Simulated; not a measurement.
# Si2WN4 (MoSi2N4-type monolayer): band gap by G0W0 on PBE, part 2 of 3

How far does one-shot GW move the PBE gap of Si2WN4 (MoSi2N4-type monolayer)?

PBE, then G0W0 on it, plane waves, PAW. Known limits of the many-body steps: finite bands, screening cutoff and k mesh; no spin-orbit coupling in G0W0; screening cutoff under 40 eV in some runs; crude mesh.

So far. Step 2 (Relaxing the structure): The program's warnings for this run: band table not solved further.

## Step 3: Bands along the symmetry lines

Level of this step: DFT, PBE, plane waves, PAW; PAW set soft_1.

Levels along a band path and on the mesh show where this functional puts the band edges.

The cell differs from the one that the last finished run ended in (c 41.200 → 37.200 Å).

input.yaml reads:

```yaml
crystal:
  lattice:
    - [2.9139583244, 0.0, 0.0]
    - [-1.4569791622, 2.5235619345, 0.0]
    - [0.0, 0.0, 37.2]
  atoms:
    - { symbol: W, position: [0.0, 0.0, 0.5] }
    - { symbol: "N", position: [0.3333333333, 0.6666666667, 0.5337160717] }
    - { symbol: "N", position: [0.3333333333, 0.6666666667, 0.4662839283] }
    - { symbol: Si, position: [0.3333333333, 0.6666666667, 0.5806952339] }
    - { symbol: Si, position: [0.3333333333, 0.6666666667, 0.4193047661] }
    - { symbol: "N", position: [0.6666666667, 0.3333333333, 0.5942480184] }
    - { symbol: "N", position: [0.6666666667, 0.3333333333, 0.4057519816] }
  periodic: [true, true, false]
kpoints:
  mp_grid: { grid: [9, 9, 1] }
  band_path:
    path:
      - [0, 0, 0]
      - [0.5, 0, 0]
      - [0.3333333333333, 0.3333333333333, 0]
      - [0, 0, 0]
    npoints: 10
hamiltonian:
  xc: pbe
  pseudopotentials: { kind: paw, paw: { folder: soft_1 } }
scf:
  occupations: { method: fermi_dirac, width: 0.02 }
  n_extra_bands: 6
output:
  eigenvalues: true
  forces: true
  stress: true
  write_density: true
  write_potential: true
  elf: true
  volumetric_format: npy
```

Command:

```bash
> dft run input.yaml --threads 3 --pin off --max-ram 92160MiB --backend cuda --events-out ev --progress --plain --runs-dir out --devices 1 --max-vram 13GiB
```

Numbers of over 12 decimals in the logs are rounded to 6 here.

The log of the run:

```text
[...]
GPUs: using 1 of 1 available (devices: 1).
[...]
GPU FFT provider: cuFFT
GPU libraries: cuBLAS 13.8.2, cuFFT 12.4.0, cuSOLVER 12.3.4
Crystal: 7 atoms, lattice volume = 273.552 Å³
Basis set: ecut = 420 eV, 5309 PW (Γ), exchange–correlation on 40×40×500 points (8 copies of the dense FFT grid, shifted against one another)
Bands: 27, of which v1, the nominal top of the filled ones, is band 21 counted from 1 (20 counted from 0)
Symmetry: 12 space group operations
[...]
k-points: 12 of 81 (time reversal used)
[...]
GPU buffer pool allocated for 100000 grid points (all kernels)
[...]
SCF iter   1: F=—  HF=-13207.504449 eV  |F-HF|=—  |Δ(HF+E_count)|=         —  Δρ=9.32e-2  dr2=2.64e1  ethr=3.10e-3  ⟨swp⟩=15.2  Hψ=2991  notcnv=0
[...]
SCF iter  10: F=-13200.050661 eV  HF=-13200.050661 eV  |F-HF|=3.17e-9  |Δ(HF+E_count)|=   2.15e-7  Δρ=1.84e-6  dr2=5.28e-9  ethr=2.38e-10  ⟨swp⟩=29.8  Hψ=5017  notcnv=0
SCF 1 converged in 10 iterations: F = -13200.050661 eV  dr2 = 5.28e-9
[...]
NSCF: frozen V_eff on 31 k-points, pencils in batches of 32, up to order 120
WARN: The output density's exchange-correlation potential varies sharply where the density is thin. Do not read a vacuum level from v_tot or v_xc, or from such a field of the output density. On a cell that repeats whose density bears no net charge and no dipole along the vacuum's axis use v_es (v_loc + v_h of the components); under efield.dipole_correction with no amplitude use v_es + v_field, which holds any externa [...]
SCF converged after 10 iterations
Free energy (F): -13200.050661 eV
[...]
Internal energy: -13200.050661 eV  (E = F + TS)
E sigma→0 (E₀):  -13200.050661 eV
Fermi energy:    -4.095876 eV
[...]
--- Forces (eV/Å), atoms counted from 1 ---
  atom   1  W      0.00000000     0.00000000     0.00000000
  atom   2  N     -0.00000000    -0.00000000    -0.00097916
  atom   3  N     -0.00000000    -0.00000000     0.00097916
  atom   4  Si    -0.00000000    -0.00000000    -0.00134499
  atom   5  Si    -0.00000000    -0.00000000     0.00134499
  atom   6  N     -0.00000000     0.00000000     0.00268178
  atom   7  N     -0.00000000     0.00000000    -0.00268178
  max |Σ_I F_I| component: 4.95e-16 eV/Å
--- 2D stress c σ (N/m, compression-positive) ---
        0.022687      -0.000000       0.000000
        0.000000       0.022687       0.000000
        0.000000       0.000000       0.000000
  P = ½ c Tr σ = 0.0227 N/m
--- Band table (eV; the first three rows and the last of 12) ---
  k-point 0: bands = [... 17 lower, -7.8826, -7.8826, -7.7439, -5.1134, -2.2234, -2.2234, -1.5604, -1.5468, ... 2 higher]
  k-point 1: bands = [... 17 lower, -8.1521, -8.1180, -7.5678, -5.3796, -2.4401, -2.2165, -1.7345, -1.2029 (-1.2029°), ... 2 higher]
  k-point 2: bands = [... 17 lower, -8.6335, -8.5108, -7.6583, -6.1475, -2.2532, -2.1161, -1.5333, -0.4653, ... 2 higher]
  k-point 11: bands = [... 17 lower, -8.5114, -7.9058, -7.6158, -5.4169, -3.0645, -0.4997, -0.0416, 0.2027, ... 2 higher]
  ° read free of the cell's end (the report's vacuum.weakly_bound_levels)
```

It took 7.8 s on 1 × NVIDIA H100 80GB HBM3 (shared by 6 runs) with 3 threads of AMD EPYC 7R13 (Zen 3), shared host; peak memory 0.99 GiB.

Reading the cycles: dr2 is the Hartree energy of the density residual (eV), the measure of convergence; HF is the Harris–Foulkes estimate of the energy, which meets the free energy F at convergence.

This step gave:

```
filled bands                    : 21
gap                             : 2.049 eV
valence top at                  : Γ
conduction bottom at            : K
least direct gap                : 2.352 eV
cell height                     : 37.2 Å
thickness between outer atoms   : 7.012 Å
ionisation potential (top face) : 5.113 eV
electron affinity (top face)    : 3.065 eV
```

Over mesh and path the gap is 2.049 eV, from k = Γ to k = (0.333, 0.333, 0.000). The least direct gap found is 2.352 eV, at k = (0.333, 0.333, 0.000). The program's warnings for this run: xc potential rough in thin density.

The electronic bands at the labelled points (eV, zero at the top of the highest nominally filled band):

```csv
point,band 18,band 19,band 20,band 21,band 22,band 23,band 24,band 25
Γ,-2.77,-2.77,-2.63,0.00,2.89,2.89,3.55,3.57
M,-3.04,-2.32,-2.20,-1.26,2.21,2.71,4.02,4.06
K,-3.40,-2.79,-2.50,-0.30,2.05,4.61,5.07,5.32
Γ,-2.77,-2.77,-2.63,0.00,2.89,2.89,3.55,3.57
```

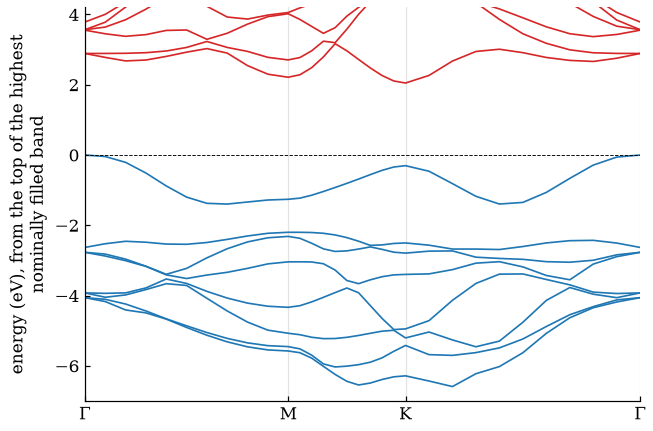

Electronic bands along the path; lines of filled and empty bands in two colours.

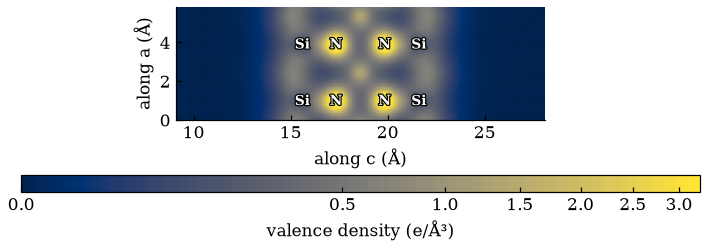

Valence density in the ca plane at fractional y = 0.667, with atoms of N and Si within 0.2 Å of it. It is the smooth field of the valence electrons, not physical close to the nuclei. The colour scale is stretched toward low values. The far vacuum is left out of the map.

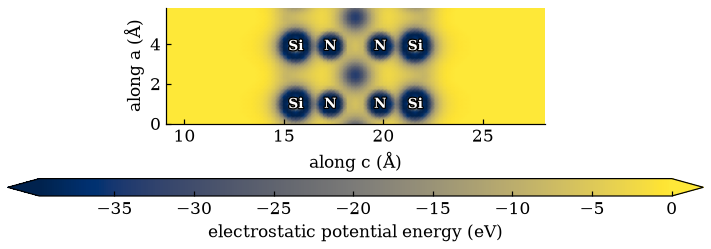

Electrostatic potential energy in the ca plane at fractional y = 0.667, with atoms of N and Si within 0.2 Å of it. With pseudopotentials it is smooth inside the atoms' cores, unlike the true potential. The far vacuum is left out of the map.

## Step 4: G0W0 on the 9×9×1 mesh

G0W0 replaces the xc potential by a self-energy built once from the orbitals of the start. Levels are corrected in the window of bands that the input names, at points of the mesh.

This step: G0W0 on PBE, plane waves, PAW; PAW set soft_1.

input.yaml, the sections that differ from step 3:

```yaml
kpoints:
  mp_grid: { grid: [9, 9, 1] }
scf:
  occupations: { method: fixed }
  convergence: { dr2_threshold: 1.0e-10 }
gw:
  n_empty_bands: 403
  ecut_chi: 75.0
  qp_bands: [v2, c2]
  qp_kpoints: band_edges
  screening: { model: contour_deformation }
# crystal, hamiltonian: as in step 3
# output: removed
```

The log of the run:

```text
GPUs: using 1 of 1 available (devices: 1).
[...]
GPU FFT provider: cuFFT
GPU libraries: cuBLAS 13.8.2, cuFFT 12.4.0, cuSOLVER 12.3.4
Crystal: 7 atoms, lattice volume = 273.552 Å³
Basis set: ecut = 420 eV, 5309 PW (Γ)
Bands: 28, of which v1, the nominal top of the filled ones, is band 21 counted from 1 (20 counted from 0)
Symmetry: 12 space group operations
[...]
k-points: 12 of 81 (time reversal used)
[...]
GPU buffer pool allocated for 100000 grid points (all kernels)
[...]
SCF iter   1: F=—  HF=-13207.503823 eV  |F-HF|=—  |Δ(HF+E_count)|=         —  Δρ=9.33e-2  dr2=2.64e1  ethr=3.10e-3  ⟨swp⟩=8.0  Hψ=2277  notcnv=0  defer=57
[...]
SCF iter  13: F=-13200.050639 eV  HF=-13200.050639 eV  |F-HF|=9.46e-11  |Δ(HF+E_count)|=  2.31e-10  Δρ=1.19e-7  dr2=3.62e-11  ethr=1.00e-12  ⟨swp⟩=23.4  Hψ=2523  notcnv=0
SCF 1 converged in 13 iterations: F = -13200.050639 eV  dr2 = 3.62e-11
[...]
the band table was solved once the SCF had ended and its energy, with any forces and stress, was formed, with the checks that follow a solve (2461 applications of the Hamiltonian). They found nothing against the state; the energy, forces and stress were not computed again (output.eigenvalues in the input reference)
[...]
NSCF: frozen V_eff on 12 k-points
G₀W₀ screening: q 1/12
[... further progress lines ...]
[...]
SCF converged after 13 iterations
Free energy (F): -13200.050639 eV
[...]
Internal energy: -13200.050639 eV  (E = F + TS)
E sigma→0 (E₀):  -13200.050639 eV
Fermi energy:    -5.113509 eV
[...]
--- Band table (eV; the first three rows and the last of 12) ---
  k-point 0: bands = [... 17 lower, -7.8827, -7.8827, -7.7439, -5.1135, -2.2234, -2.2234, -1.5601 (-1.5601°), -1.5469 (-1.5469°), ... 3 higher]
  k-point 1: bands = [... 17 lower, -8.1521, -8.1181, -7.5679, -5.3798, -2.4401, -2.2166, -1.7345, -1.2030 (-1.2030°), ... 3 higher]
  k-point 2: bands = [... 17 lower, -8.6336, -8.5108, -7.6584, -6.1476, -2.2533, -2.1162, -1.5333, -0.4653 (-0.4653°), ... 3 higher]
  k-point 11: bands = [... 17 lower, -8.5115, -7.9058, -7.6157, -5.4170, -3.0646, -0.4998, -0.0415, 0.2028, ... 3 higher]
  ° read free of the cell's end (the report's vacuum.weakly_bound_levels)
--- G₀W₀: contour deformation, 6 samples at zero and on the imaginary axis and 2 off it, 81 q-points, 403 empty bands' worth ---
  eigenvalues of the whole cell's RPA ε∞ on this k-mesh (on a slab, of 1 + 4πα/V) = 1.2057, 2.9553, 2.9553; static W/v taken at q = 0 is 0.518167
  gw.qp_kpoints: band_edges: 7 of 12 stored k-points solved, in 1 pass; an edge of the gap read off the rows below is read off those points alone
    valence top: of the k-points left out ik 5 came nearest to being solved in a further pass, in band 21 (counted from 1, as in the quasiparticle table): it holds the edge there only if its correction is more favourable than any solved in that band by at least 0.777 eV; those differ by 0.225 eV
    conduction bottom: of the k-points left out ik 5 came nearest to being solved in a further pass, in band 22 (counted from 1, as in the quasiparticle table): it holds the edge there only if its correction is more favourable than any solved in that band by at least 0.666 eV; those differ by 0.193 eV
    ik  band        ε_KS         Σx   Σc(E_QP)       V_xc       Z   E_QP_lin       E_QP  E_QP is
     0    20     -7.7439   -21.1156     3.4303   -17.1828  0.7651    -8.2510    -8.2464  root
     0    21     -5.1135   -20.5245     1.0105   -19.3997  0.7746    -5.2279    -5.2277  root
     0    22     -2.2234   -15.1897    -3.7248   -19.8887  0.7676    -1.2316    -1.2492  root
     0    23     -2.2234   -15.1897    -3.7248   -19.8887  0.7676    -1.2316    -1.2492  root
     1    20     -7.5679   -21.6482     3.4142   -17.8404  0.7649    -7.9641    -7.9615  root
     1    21     -5.3798   -20.6889     1.2395   -19.3006  0.7719    -5.5288    -5.5285  root
     1    22     -2.4401   -13.9830    -3.7172   -18.6314  0.7785    -1.4942    -1.5091  root
     1    23     -2.2166   -15.3117    -3.7684   -20.0420  0.7680    -1.2376    -1.2548  root
     2    20     -7.6584   -21.4296     3.4526   -17.5028  0.7629    -8.1365    -8.1326  root
     2    21     -6.1476   -20.2922     1.5014   -18.5605  0.7668    -6.3787    -6.3779  root
     2    22     -2.2533   -14.2265    -3.7977   -18.9380  0.7762    -1.3243    -1.3395  root
     2    23     -2.1162   -15.6430    -3.9543   -20.5282  0.7684    -1.1690    -1.1854  root
     3    20     -7.5471   -21.3467     3.4750   -17.3251  0.7627    -8.0990    -8.0936  root
     3    21     -6.5163   -20.0014     1.7066   -17.9913  0.7664    -6.8214    -6.8198  root
     3    22     -2.0802    -9.1436    -4.2355   -14.2888  0.7986    -1.1566    -1.1706  root
     3    23     -2.0494   -12.3532    -4.0983   -17.3561  0.7822    -1.1296    -1.1449  root
     4    20     -7.3480   -21.4840     3.5194   -17.3939  0.7633    -7.9246    -7.9188  root
     4    21     -6.3987   -19.9577     1.7258   -17.9189  0.7709    -6.7133    -6.7117  root
     4    22     -2.7933    -8.3048    -4.1000   -13.2393  0.8058    -1.9481    -1.9589  root
     4    23     -2.3179    -8.2680    -4.1941   -13.3759  0.8026    -1.3906    -1.4042  root
    10    20     -7.6691   -21.5159     3.6018   -17.2790  0.7598    -8.3117    -8.3041  root
    10    21     -5.8384   -20.6820     1.3797   -19.1515  0.7715    -5.9894    -5.9891  root
    10    22     -2.4526   -16.9340    -3.5916   -21.3647  0.7689    -1.6012    -1.6135  root
    10    23     -0.8020    -9.6735    -4.5845   -15.2224  0.7819     0.1831     0.1624  root
    11    20     -7.6157   -21.1361     3.3528   -17.1059  0.7623    -8.3019    -8.2931  root
    11    21     -5.4170   -20.6476     1.0393   -19.5197  0.7751    -5.5056    -5.5055  root
    11    22     -3.0646   -16.7696    -3.2267   -20.7772  0.7754    -2.2749    -2.2837  root
    11    23     -0.4998   -15.2362    -4.8916   -21.0489  0.7517     0.4466     0.4213  root
```

Elapsed: 44 s, on 1 × NVIDIA H100 80GB HBM3 (shared by 6 runs) with 3 threads; peak memory 1.9 GiB; 76 s of CPU time.

Numbers from this step:

| Property | Result |
| --- | --- |
| bands summed | 424 |
| plane waves in the screening matrix | 389 |
| q-points in the mesh | 81 |
| G0W0 gap over the corrected points | 2.944 eV |
| k of the valence top | 0, 0, 0 |
| k of the conduction bottom | 0.3333, 0.3333, 0 |
| starting gap on the mesh | 2.049 eV |
| Z at the valence top | 0.7746 |
| Z at the conduction bottom | 0.7754 |
| least direct G0W0 gap over the corrected points | 3.222 eV |

Over 7 of 12 irreducible mesh points the G0W0 gap is 2.944 eV, from k = Γ to k = (0.333, 0.333, 0.000). The PBE gap of this run on the mesh is 2.049 eV. The two states that bound the G0W0 gap lie that far apart at the start, so the correction of the gap is 2.944 − 2.049 = +0.895 eV.

Labels follow the order of the start: v1 is the top filled band, c1 the lowest empty one; levels that stay degenerate share a row, the window can cut a multiplet, doubted levels are not marked in this list, bands outside the window were not corrected, and the list may be a part of the corrected levels. The levels before and after the correction (eV, zero at the valence-band top of each column):

|  | conduction bottom | valence top |
| --- | --- | --- |
| Kohn-Sham | 2.05 | 0.00 |
| G0W0 | 2.94 | 0.00 |

|  | level | occupation | energy (eV) |
| --- | --- | --- | --- |
| Kohn-Sham | Γ v2 | 2 | -2.630 |
| Kohn-Sham | Γ v1 | 2 | 0.000 |
| Kohn-Sham | Γ c1-c2 | 0 | 2.890 |
| Kohn-Sham | (0.333 0.333 0) v2 | 2 | -2.502 |
| Kohn-Sham | (0.333 0.333 0) v1 | 2 | -0.303 |
| Kohn-Sham | (0.333 0.333 0) c1 | 0 | 2.049 |
| Kohn-Sham | (0.333 0.333 0) c2 | 0 | 4.614 |
| G0W0 | Γ v2 | 2 | -3.019 |
| G0W0 | Γ v1 | 2 | 0.000 |
| G0W0 | Γ c1-c2 | 0 | 3.978 |
| G0W0 | (0.333 0.333 0) v2 | 2 | -3.065 |
| G0W0 | (0.333 0.333 0) v1 | 2 | -0.278 |
| G0W0 | (0.333 0.333 0) c1 | 0 | 2.944 |
| G0W0 | (0.333 0.333 0) c2 | 0 | 5.649 |

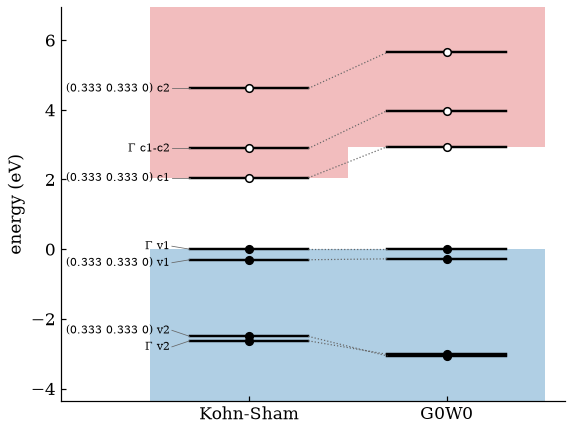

Levels before and after the correction. Shaded: valence and conduction bands. Filled marks are occupied levels, open marks empty ones.

The parts of the quasiparticle energy for the two states that bound the G0W0 gap, in eV on the run's own scale (QP = start + Σx + Σc − Vxc, with Σc at the quasiparticle energy):

```csv
edge,k,band,start,Σx,Σc,Vxc,Z,QP
valence top,Γ,21,−5.114,−20.524,1.010,−19.400,0.775,−5.228
conduction bottom,"(0.333, 0.333, 0.000)",22,−3.065,−16.770,−3.227,−20.777,0.775,−2.284
```

[end of part 2 of 3]

[Paths, hosts, dates, memory and timing lines, banners, echoed tables and standing remarks are left out of the program output.]

[Logs are printed without paths, hosts, clocks, repeated set-up lines and the standing remarks that a program may print on its own settings, such as how far it seeks lower states.]

[Runs of the session that timed out or met a known fault of the program may be left out.]

[Cells called generated may have been cut or substituted from an entry of the Crystallography Open Database or the Materials Project.]

[Hosts, paths, dates, database ids (printed as entryN), source tags and the programs' standing remarks are cut or masked in the printed files.]
